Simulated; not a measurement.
# GaP: the best doping with electrons

GaP (space group F4̄3m, No. 216), with a = 5.452 Å, at 300 K. The bands were computed in the unnamed code with r²SCAN on 18 × 18 × 18 k-points. The Boltzmann equation is solved for rigid bands with a constant relaxation time τ.

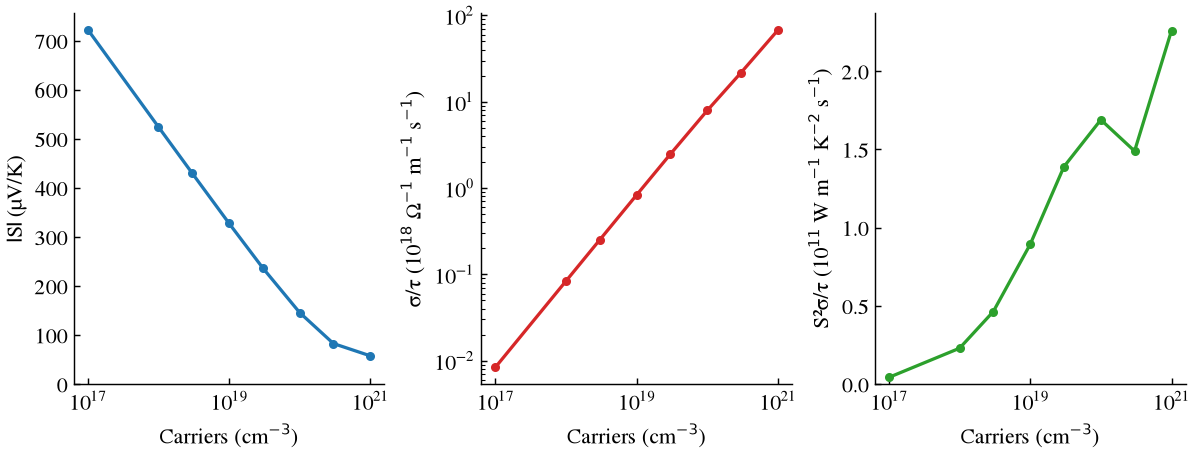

More electrons conduct better but lower |S|; S²σ weighs the two. Here S²σ/τ still rises at 10²¹ cm⁻³, the heaviest doping shown, where |S| is 58 µV/K. To turn this into a power factor one needs τ, which these bands don't give: with τ = 10 fs it would be 23 µW cm⁻¹ K⁻². Whether the crystal can be doped that far is another question.

Measured cost of this study's runs, whether or not they are used above (unnamed code, r2SCAN, GaP, 2 atoms, cutoff 500 eV), all on 4 threads of Arm Neoverse N1, shared host:

| run | k-mesh | dense mesh | runs | wall time |
| --- | --- | --- | --- | --- |
| SCF | 6×6×6 | – | 1 | 1.7 s |
| cell relaxation | 8×8×8 | – | 2 | 6.2 to 11 s each |
| SCF, dense-mesh levels and bands, from a saved state | 8×8×8 | 18×18×18 | 1 | 12 s |
| SCF and states at listed k-points, from a saved state | 8×8×8 | – | 3 | 6.4 to 12 s each |

Each time is that of one step. Some steps read the files of earlier runs, which need not all be listed here.
